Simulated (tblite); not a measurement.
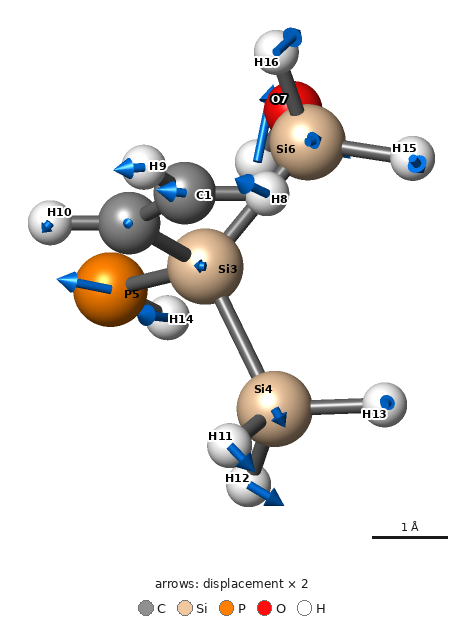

This is a relaxation of C2H10OPSi3 (multiplicity 2). The starting structure is drawn; blue arrows show the displacements, magnified 2 times. The two geometries are superimposed by the best rigid fit.

The picture is a ball-and-stick view, seen from a free direction.

Method: tblite 0.8.0, GFN2-xTB geometry optimisation, gas phase. 

Describe the change and its energy.

Answer. Over 80 geometry steps the energy falls by 95.6 kJ/mol. An H atom moves most after the best rigid fit: 0.54 Å. By element the largest moves are H 0.54 Å, O 0.51 Å, P 0.40 Å, C 0.22 Å, Si 0.15 Å. Near-neighbour distances that change, for instance: Si–Si 2.178 → 2.360 Å, Si–Si 2.211 → 2.354 Å, O–Si 1.726 → 1.625 Å, P–Si 2.174 → 2.216 Å. Bond angles that change, for instance: Si–P–H 111.0° → 93.4°, O–Si–H 112.6° → 99.9°, Si–O–H 112.3° → 122.9°. Among other motions, groups turn about O–Si by about 65°.

Time and hardware: the GFN2-xTB geometry optimisation behind this (17 atoms in its input) needed 0.76 s on one thread of Arm Neoverse V2, with a peak memory of 0.17 GiB. The host was shared with other jobs.
